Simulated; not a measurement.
**Band gap of HfS2/HfS2 (1T bilayer) from density functionals to GW**

Which level of theory is worth its cost for the gap of HfS2/HfS2 (1T bilayer)?

Method: density functionals, hybrids and G0W0, plane waves, PAW.

**1. Starting point**

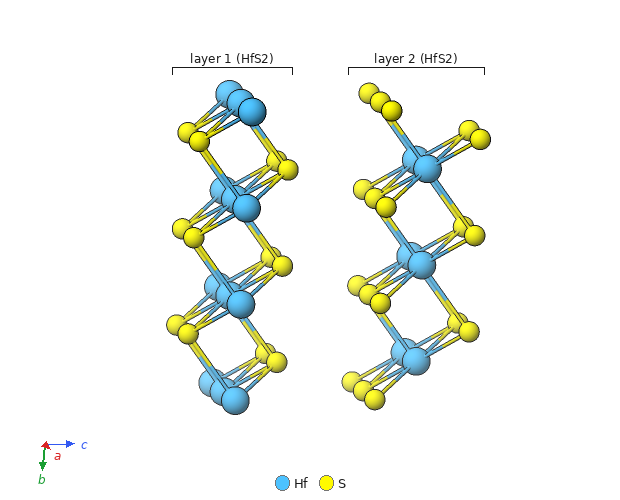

Start, viewed from the side, with the c axis across the page; hafnium blue, sulfur yellow. 2×3×1 cells are drawn. Bonds to atoms that aren't drawn are left out. Some periodic images of atoms are drawn too.

The cell holds 6 atoms: 2 Hf and 4 S. Its edges and angles: a = 3.570 Å, b = 3.570 Å, c = 40.500 Å, α = 90.0°, β = 90.0°, γ = 120.0°. Regions: layer 1 (HfS2), 3 atoms (1 Hf and 2 S); layer 2 (HfS2), 3 atoms (1 Hf and 2 S). Vacuum lies along c.

The structure was relaxed with PBEsol-D3(BJ). At the settings of the band run the largest force is still 0.08 eV/Å. The runs that relaxed it are not among those shown. Spin-orbit coupling is left out unless a step names it. The Coulomb interaction is cut off across the vacuum.

**2. PBEsol on the 6×6×1 mesh**

Levels along a band path, at the cheap level, show where the edges lie and whether the meshes to come will hold them.

This step: DFT, PBEsol, plane waves, PAW; PAW set soft_1.

File input.yaml:

```yaml
crystal:
  lattice:
    - [3.5703808784, 0.0, 0.0]
    - [-1.7851904392, 3.0920405419, 0.0]
    - [0.0, 0.0, 40.5]
  atoms:
    - { symbol: Hf, position: [0.0, 0.0, 0.4290814333] }
    - { symbol: S, position: [0.3333333333, 0.6666666667, 0.4648810298] }
    - { symbol: S, position: [0.6666666667, 0.3333333333, 0.393216192] }
    - { symbol: Hf, position: [0.3333333333, 0.6666666667, 0.5709185667] }
    - { symbol: S, position: [0.6666666667, 0.3333333333, 0.606783808] }
    - { symbol: S, position: [0.0, 0.0, 0.5351189702] }
  periodic: [true, true, false]
kpoints:
  mp_grid: { grid: [6, 6, 1] }
  band_path:
    path:
      - [0, 0, 0]
      - [0.5, 0, 0]
      - [0.3333333333333, 0.3333333333333, 0]
      - [0, 0, 0]
    npoints: 10
hamiltonian:
  xc: pbesol
  pseudopotentials: { kind: paw, paw: { folder: soft_1 }, xc_functional: pbe }
scf:
  occupations: { method: fermi_dirac, width: 0.02 }
  n_extra_bands: 6
output:
  eigenvalues: true
  forces: true
  stress: true
  write_density: true
  write_potential: true
  elf: true
  volumetric_format: npy
```

On the command line:

```bash
> dft run input.yaml --threads 8 --pin off --max-ram 17510MiB --backend cpu --events-out ev --progress --plain --runs-dir out
```

Numbers of over 12 decimals in the logs are rounded to 6 here.

What it wrote:

```text
scf.n_extra_bands = 6 over 38 filled bands (N_el = 76.0): the run solves 44 bands
Engine: dft, aarch64-unknown-linux-gnu
Pseudopotentials: kind: paw
Pseudopotential: Hf, paw, valence charge 26, recommended cutoff 420 eV (normal), soft_1/Hf.paw
Pseudopotential: S, paw, valence charge 6, recommended cutoff 420 eV (normal), soft_1/S.paw
Functional definition: PBEsol
  exchange = pbesol_x
  correlation = pbesol_c
Crystal: 6 atoms, lattice volume = 447.110 Å³
Basis set: ecut = 420 eV, 8637 PW (Γ), exchange–correlation on 48×48×576 points (8 copies of the dense FFT grid, shifted against one another)
Bands: 44, of which v1, the nominal top of the filled ones, is band 38 counted from 1 (37 counted from 0)
Symmetry: 12 space group operations
Space group: P-3m1 (ITA 164), of the structure as read, at distance tolerance 7.6e-5 Å
k-points: 7 of 36
Non-local potential: Hf, projectors of the file, l = 0: 3, l = 1: 2, l = 2: 2, l = 3: 3
Non-local potential: S, projectors of the file, l = 0: 2, l = 1: 2, l = 2: 1
PAW form: soft (Blöchl's): semilocal exchange-correlation on the pseudo side does not see the compensation charge
PAW frozen core: Hf, regenerated for the run's functional, and the local potential with it (the file was generated under x = pbe(κ = 0.804, μ = 0.219515), c = pbe(β = 0.066725))
PAW frozen core: S, regenerated for the run's functional, and the local potential with it (the file was generated under x = pbe(κ = 0.804, μ = 0.219515), c = pbe(β = 0.066725))
PAW one-centre angular grid: Hf, 590 points (default); XC on 64 Gauss nodes
PAW one-centre angular grid: S, 110 points (default); XC on 64 Gauss nodes
Initial density: superposition of atomic densities (neutral atoms: chi_scale 0, normalization atom)
Initial wavefunctions: pseudopotential atomic-orbital guess
Functional: x = pbesol(κ = 0.804, μ = 0.123457), c = pbesol(β = 0.046)
SCF iter   1: F=—  HF=-34748.150851 eV  |F-HF|=—  |Δ(HF+E_count)|=         —  Δρ=2.71e-2  dr2=4.90e0  ethr=3.10e-3  ⟨swp⟩=14.3  Hψ=2068  notcnv=0
preconditioner: auto → Resta (q_TF=auto, 2.031 Å⁻¹)  ε∞=2.5  [insulator: Δε(μ)=1.642 eV  Ē_g=10.939 eV  σ=0.020 eV  W_gap=1.00  n_scr=26 (ndim 8)  ℏωp=13.6 eV  f_vac=0.699  D(μ)=0.00/eV (n_scr^D=0)  ε∞_Penn≈2.5  vacuum switching on, ρ_ref=8.7e-3 e/Å³]
SCF iter   2: F=—  HF=-34746.708792 eV  |F-HF|=—  |Δ(HF+E_count)|=    1.44e0  Δρ=1.06e-2  dr2=5.52e-1  ethr=3.10e-3  ⟨swp⟩=4.4  Hψ=785  notcnv=0  defer=12
SCF iter   3: F=—  HF=-34746.592576 eV  |F-HF|=—  |Δ(HF+E_count)|=   1.16e-1  Δρ=5.12e-3  dr2=1.05e-1  ethr=7.27e-4  ⟨swp⟩=3.3  Hψ=712  notcnv=0  defer=12
SCF iter   4: F=—  HF=-34746.581922 eV  |F-HF|=—  |Δ(HF+E_count)|=   1.07e-2  Δρ=2.13e-3  dr2=1.28e-2  ethr=1.39e-4  ⟨swp⟩=3.9  Hψ=656  notcnv=0  defer=12
SCF iter   5: F=—  HF=-34746.583644 eV  |F-HF|=—  |Δ(HF+E_count)|=   1.72e-3  Δρ=4.26e-4  dr2=3.93e-3  ethr=1.68e-5  ⟨swp⟩=3.0  Hψ=736  notcnv=0  defer=12
SCF iter   6: F=—  HF=-34746.583087 eV  |F-HF|=—  |Δ(HF+E_count)|=   5.57e-4  Δρ=2.30e-4  dr2=1.27e-3  ethr=5.18e-6  ⟨swp⟩=2.9  Hψ=635  notcnv=0  defer=12
SCF iter   7: F=—  HF=-34746.582978 eV  |F-HF|=—  |Δ(HF+E_count)|=   1.10e-4  Δρ=9.81e-5  dr2=4.29e-5  ethr=1.67e-6  ⟨swp⟩=3.4  Hψ=584  notcnv=0  defer=12
SCF iter   8: F=—  HF=-34746.583087 eV  |F-HF|=—  |Δ(HF+E_count)|=   1.09e-4  Δρ=3.76e-5  dr2=8.38e-6  ethr=5.64e-8  ⟨swp⟩=3.0  Hψ=710  notcnv=0  defer=12
SCF iter   9: F=—  HF=-34746.583095 eV  |F-HF|=—  |Δ(HF+E_count)|=   7.80e-6  Δρ=1.11e-5  dr2=4.61e-7  ethr=1.10e-8  ⟨swp⟩=2.9  Hψ=630  notcnv=0  defer=12
SCF iter  10: F=-34746.583095 eV  HF=-34746.583095 eV  |F-HF|=8.50e-9  |Δ(HF+E_count)|=   9.80e-8  Δρ=2.14e-6  dr2=2.65e-8  ethr=1.32e-10  ⟨swp⟩=29.3  Hψ=4091  notcnv=0
SCF 1 converged in 10 iterations: F = -34746.583095 eV  dr2 = 2.65e-8
[...]
NSCF: frozen V_eff on 31 k-points
WARN: The output density's exchange-correlation potential varies sharply where the density is thin. Do not read a vacuum level from v_tot or v_xc, or from such a field of the output density. On a cell that repeats whose density bears no net charge and no dipole along the vacuum's axis use v_es (v_loc + v_h of the components); under efield.dipole_correction with no amplitude use v_es + v_field, which holds any externa [...]
SCF converged after 10 iterations
Free energy (F): -34746.583095 eV
Harris-Foulkes:  -34746.583095 eV  (|F-HF|=8.50e-9)
Internal energy: -34746.583095 eV  (E = F + TS)
E sigma→0 (E₀):  -34746.583095 eV
Fermi energy:    -5.807374 eV
--- Per-component energies (eV) ---
  E_band       = -1573.314955
  E_kinetic    = 1236.299576
  E_local      = -332532.205955  (includes V_loc(G=0)·N_el)
  E_nonlocal   = 274.883206
  E_hartree    = 165226.157492
  E_xc         = -881.104697
  E_vxc        = -839.305640  (∫ρ·V_xc dr)
  E_paw        = -17523.441258  (= ΣΔE_a)
  E_vpaw       = -165.254179  (= ΣTr[D̂ρ^β])
  E_aug_tail   = 0.000175  (compensation charges beyond the density's cutoff)
  E_ewald      = 149450.078456
  E_core_change = 2.749910  (= ΣΔE_core)
  E_smearing   = -0.000000  (= −TS)
  E_closure    = 0.000000  (closes the sum)
  Σ components = -34746.583095   (vs F -34746.583095, Δ=0.00e0)
--- Forces (eV/Å), atoms counted from 1 ---
  atom   1  Hf     0.00000000     0.00000000    -0.07655516
  atom   2  S      0.00000000     0.00000000    -0.02835292
  atom   3  S      0.00000000    -0.00000000    -0.05797726
  atom   4  Hf    -0.00000000    -0.00000000     0.07655516
  atom   5  S      0.00000000     0.00000000     0.05797726
  atom   6  S      0.00000000    -0.00000000     0.02835292
  max |Σ_I F_I| component: 1.45e-18 eV/Å
--- 2D stress c σ (N/m, compression-positive) ---
        2.231118       0.000000       0.000000
        0.000000       2.231118       0.000000
        0.000000       0.000000       0.000000
  P = ½ c Tr σ = 2.2311 N/m
--- Band table (eV; the first three rows and the last of 7) ---
  k-point 0: bands = [... 34 lower, -6.3063, -6.3063, -6.2011, -6.2011, -4.3123, -4.3123, -4.2882, -4.2882, ... 2 higher]
  k-point 1: bands = [... 34 lower, -7.0609, -6.9543, -6.8292, -6.5080, -4.5386, -4.3809, -3.5024, -3.4290, ... 2 higher]
  k-point 2: bands = [... 34 lower, -7.4203, -7.3445, -7.2710, -7.1899, -5.1873, -4.8560, -2.5379, -2.4625, ... 2 higher]
  k-point 6: bands = [... 34 lower, -8.2958, -8.2636, -7.8636, -7.8636, -3.4943, -3.4943, -2.8266, -2.6652, ... 2 higher]
```

The job ended after 4.9 s (8 threads of Arm Neoverse V1, shared host; peak memory 1.2 GiB).

This step gave:

```
filled bands                    : 38
gap                             : 0.7954 eV
valence top at                  : Γ
conduction bottom at            : M
least direct gap                : 1.845 eV
cell height                     : 40.5 Å
thickness between outer atoms   : 8.649 Å
ionisation potential (top face) : 6.201 eV
electron affinity (top face)    : 5.406 eV
```

The gap is indirect, with the least direct gap 1.05 eV higher.

**3. PBEsol+SOC on the 6×6×1 mesh**

Spin-orbit coupling can split or shift the edges; a non-collinear run measures by how much.

This step: DFT, PBEsol with spin-orbit coupling, plane waves, PAW; PAW set soft_1.

Changes to input.yaml since step 2:

```diff
@@ -16,14 +16,13 @@
   band_path:
-    path:
-      - [0, 0, 0]
-      - [0.5, 0, 0]
-      - [0.3333333333333, 0.3333333333333, 0]
-      - [0, 0, 0]
-    npoints: 10
+    path: [[0.0, 0.0, 0.0], [0.5, 0.0, 0.0], [0.3333333333, 0.3333333333, 0.0]]
+    npoints: 1
 hamiltonian:
   xc: pbesol
-  pseudopotentials: { kind: paw, paw: { folder: soft_1 }, xc_functional: pbe }
+  pseudopotentials: { kind: paw_fr, paw: { folder: soft_1 }, xc_functional: pbe }
 scf:
   occupations: { method: fermi_dirac, width: 0.02 }
-  n_extra_bands: 6
+  n_extra_bands: 12
+magnetization:
+  noncollinear: true
+  spin_orbit: true
 output:
@@ -32,5 +31 @@
   stress: true
-  write_density: true
-  write_potential: true
-  elf: true
-  volumetric_format: npy
```

What it wrote:

```text
[...]
non-collinear run that drives no moment, with spin-orbit: no starting moment large enough to seed its density (crystal.atoms[].spin), no starting occupations that ask for one, no magnetisation constraint and no magnetic field, so the semilocal B_xc is pinned to zero
Crystal: 6 atoms, lattice volume = 447.110 Å³
Basis set: ecut = 420 eV, 8637 PW (Γ), exchange–correlation on 48×48×576 points (8 copies of the dense FFT grid, shifted against one another)
Bands: 88, of which v1, the nominal top of the filled ones, is band 76 counted from 1 (75 counted from 0)
Symmetry: 12 space group operations + 12 with time reversal
[...]
k-points: 7 of 36
Projection manifold: j_resolved (fully-relativistic pseudo-atomic orbitals)
[...]
atom   2  S     -0.00000000     0.00000000    -0.04213154
  atom   3  S     -0.00000000    -0.00000000    -0.04401293
  atom   4  Hf     0.00000000    -0.00000000     0.07658253
  atom   5  S      0.00000000     0.00000000     0.04401293
  atom   6  S     -0.00000000    -0.00000000     0.04213154
  max |Σ_I F_I| component: 1.85e-17 eV/Å
--- 2D stress c σ (N/m, compression-positive) ---
        2.020522      -0.000000       0.000000
       -0.000000       2.020522       0.000000
        0.000000       0.000000       0.000000
  P = ½ c Tr σ = 2.0205 N/m
--- Band table (eV; the first three rows and the last of 7) ---
  k-point 0: bands = [... 72 lower, -6.2376, -6.2376, -6.1319, -6.1319, -4.3311, -4.3311, -4.3102, -4.3102, ... 8 higher]
  k-point 1: bands = [... 72 lower, -6.8341, -6.8341, -6.4970, -6.4970, -4.5337, -4.5337, -4.3794, -4.3794, ... 8 higher]
  k-point 2: bands = [... 72 lower, -7.2197, -7.2197, -7.1618, -7.1618, -5.1797, -5.1797, -4.8498, -4.8498, ... 8 higher]
  k-point 6: bands = [... 72 lower, -7.8630, -7.8630, -7.8489, -7.8489, -3.5028, -3.5028, -3.4946, -3.4946, ... 8 higher]
[key lines of the parts left out:]
SCF converged after 11 iterations
Magnetization: |M| = 0.0000 μB,  M = (+0.0000, +0.0000, +0.0000) μB
Free energy (F): -34783.067663 eV
Fermi energy:    -5.776283 eV
```

Wall time 21 s (8 threads); peak memory 3.2 GiB; 2.6 min of CPU time.

Numbers from this step:

```yaml
gap: 0.7331 eV
valence_top_at: Γ
conduction_bottom_at: M
least_direct_gap: 1.801 eV
cell_height: 40.5 Å
thickness_between_outer_atoms: 8.649 Å
ionisation_potential_top_face: 6.132 eV
electron_affinity_top_face: 5.399 eV
```

The gap stands −0.06 eV against PBEsol.

**4. HSE06 on the 6×6×1 mesh**

The screened hybrid is the usual rung above semilocal functionals: a quarter of exact exchange, cut off beyond a few ångström.

This step: DFT, HSE06, plane waves, PAW; PAW set soft_1.

input.yaml, the sections that differ from step 3:

```yaml
hamiltonian:
  xc: hse06
  pseudopotentials: { kind: paw, paw: { folder: soft_1 } }
scf:
  occupations: { method: fixed }
  n_extra_bands: 6
output:
  eigenvalues: true
# crystal, kpoints: as in step 3
# magnetization: removed
```

What it wrote:

```text
[...]
davidson cushion auto → on  (no smearing: the cushion is to keep the highest requested band from converging to the state above it; pin scf.eigensolver.cushion to override)
Crystal: 6 atoms, lattice volume = 447.110 Å³
Basis set: ecut = 420 eV, 8637 PW (Γ)
Bands: 44, of which v1, the nominal top of the filled ones, is band 38 counted from 1 (37 counted from 0)
[... 1 set-up line as in the run before ...]
[...]
k-points: 7 of 36
[...]
k-point 0: bands = [... 34 lower, -6.9611, -6.9611, -6.8486, -6.8486, -3.9239, -3.9239, -3.8987, -3.8987, ... 2 higher]
  k-point 1: bands = [... 34 lower, -7.7623, -7.6176, -7.4814, -7.1690, -4.1879, -4.0232, -3.0727, -2.9987, ... 2 higher]
  k-point 2: bands = [... 34 lower, -8.1769, -8.0640, -8.0167, -7.9239, -4.9026, -4.5497, -1.9881, -1.9046, ... 2 higher]
  k-point 6: bands = [... 34 lower, -9.1358, -9.1023, -8.6924, -8.6924, -3.0250, -3.0250, -2.3196, -2.1533, ... 2 higher]
  the weakly bound empty levels are not read free of the cell's end (exact_exchange)
[key lines of the parts left out:]
Free energy (F): -35065.198126 eV
Fermi energy:    -6.848570 eV
```

The job ended after 72 s (8 threads; peak memory 7.1 GiB; 8.5 min of CPU time).

Numbers from this step:

* gap: 1.688 eV
* valence top at: Γ
* conduction bottom at: M
* least direct gap: 2.876 eV
* ionisation potential (top face): 6.849 eV
* electron affinity (top face): 5.161 eV

The gap stands +0.89 eV against PBEsol.

**5. G0W0@PBEsol, 6×6×1 mesh, 659 empty bands, screening to 75 eV, PAW set soft_1 files**

Now the one-shot GW correction: screening in the RPA, then the self-energy of the levels asked for. This step takes PAW set soft_1 files.

This step: G0W0 on PBEsol, plane waves, PAW; PAW set soft_1.

Changes to input.yaml since step 4:

```diff
@@ -15,12 +15,13 @@
   mp_grid: { grid: [6, 6, 1] }
-  band_path:
-    path: [[0.0, 0.0, 0.0], [0.5, 0.0, 0.0], [0.3333333333, 0.3333333333, 0.0]]
-    npoints: 1
 hamiltonian:
-  xc: hse06
-  pseudopotentials: { kind: paw, paw: { folder: soft_1 } }
+  xc: pbesol
+  pseudopotentials: { kind: paw, paw: { folder: soft_1 }, xc_functional: pbe }
 scf:
   occupations: { method: fixed }
-  n_extra_bands: 6
-output:
-  eigenvalues: true
+  convergence: { dr2_threshold: 1.0e-10 }
+gw:
+  n_empty_bands: 659
+  ecut_chi: 75.0
+  qp_bands: [v2, c2]
+  qp_kpoints: band_edges
+  screening: { model: contour_deformation }
```

What it wrote:

```text
[...]
Crystal: 6 atoms, lattice volume = 447.110 Å³
Basis set: ecut = 420 eV, 8637 PW (Γ)
Bands: 46, of which v1, the nominal top of the filled ones, is band 38 counted from 1 (37 counted from 0)
[... 1 set-up line as in the run before ...]
[...]
k-points: 7 of 36
[...]
1    40     -4.3804   -10.6886    -4.2965   -15.6832  0.7356    -3.6650    -3.6823  root
[...]
3    37     -7.4262   -18.6159     2.3553   -15.7614  0.7185    -7.9346    -7.9253  root
     3    38     -7.2503   -18.7408     2.2934   -15.9611  0.7226    -7.7447    -7.7365  root
     3    39     -5.4052   -10.2969    -3.6170   -14.4939  0.7439    -4.8159    -4.8254  root
     3    40     -5.0547   -10.5556    -3.8546   -15.0428  0.7384    -4.4094    -4.4220  root
[key lines of the parts left out:]
SCF converged after 14 iterations
Free energy (F): -34746.583194 eV
Fermi energy:    -6.200649 eV
```

It took 5.2 min on 8 threads; peak memory 8.7 GiB; 39 min of CPU time.

Numbers from this step:

- bands summed: 697
- plane waves in the screening matrix: 711
- G0W0 gap on the mesh: 1.781 eV
- k of the valence top: 0, 0, 0
- k of the conduction bottom: 0, -0.5, 0
- starting gap on the mesh: 0.7954 eV
- least direct G0W0 gap on the computed points: 2.911 eV

The gap on the mesh goes from 0.80 eV to 1.78 eV, a correction of +0.99 eV. Between the two edge states, bare exchange in place of the xc potential would open the gap by 6.40 eV, and correlation takes back 5.41 eV.

**6. The ladder**

Times are wall times on 8 threads of Arm Neoverse V1, shared host, good to a factor of about two. G0W0 rows are gaps on the mesh, lowered by the amount that the mesh misses the start's edges, a rough step that assumes the same correction there, and left as they are where G0W0 moved an edge. Each GW time includes its own self-consistent start, and the row with a band path holds that path's cost.

```
      level   mesh  empty bands, cutoff  gap (eV)  least direct gap (eV)     time
     PBEsol  6×6×1                    -      0.80                   1.85    4.9 s
 PBEsol+SOC  6×6×1                    -      0.73                   1.80     21 s
      HSE06  6×6×1                    -      1.69                   2.88     72 s
G0W0@PBEsol  6×6×1           659, 75 eV      1.78                      -  5.2 min
```

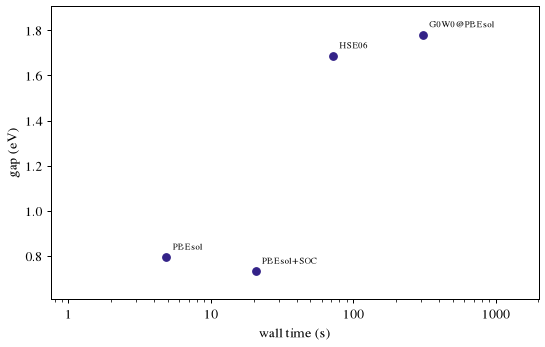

Gap against wall time for each level.

**7. Results**

```yaml
pbesol: 0.80 eV
pbesol_soc: 0.73 eV
hse06: 1.69 eV
g0w0_pbesol: 1.78 eV (697 bands)
how_g0w0_is_read: gap on the mesh, lowered by the amount that the mesh misses the start's edges, a rough step that assumes the same correction there
known_limits: not at the basis limit; coarse mesh for a sheet; no spin-orbit coupling
```

The lowest rung within 0.25 eV of G0W0@PBEsol is HSE06 (1.69 eV). Of the functionals, HSE06 lies nearest G0W0@PBEsol (−0.09 eV), at 0.23 times its time. Spin-orbit coupling changes the PBEsol gap by −0.06 eV; only rows marked SOC hold it. Bands and cutoff are finite, so the gap is not at the basis limit. The miss can reach some tenths of an eV and take either sign; the mesh is an error of its own. The mesh in the plane is coarse for a sheet; gap and any exciton binding can still move on denser ones.

[Paths, hosts, dates, memory and timing lines, banners, echoed tables and standing remarks are left out of the program output.]

[Logs are printed without paths, hosts, clocks, repeated set-up lines and the standing remarks that a program may print on its own settings, such as how far it seeks lower states.]

[Runs of the session that timed out or met a known fault of the program may be left out.]

[Cells called generated may have been cut or substituted from an entry of the Crystallography Open Database or the Materials Project.]

[Hosts, paths, dates, database ids (printed as entryN), source tags and the programs' standing remarks are cut or masked in the printed files.]
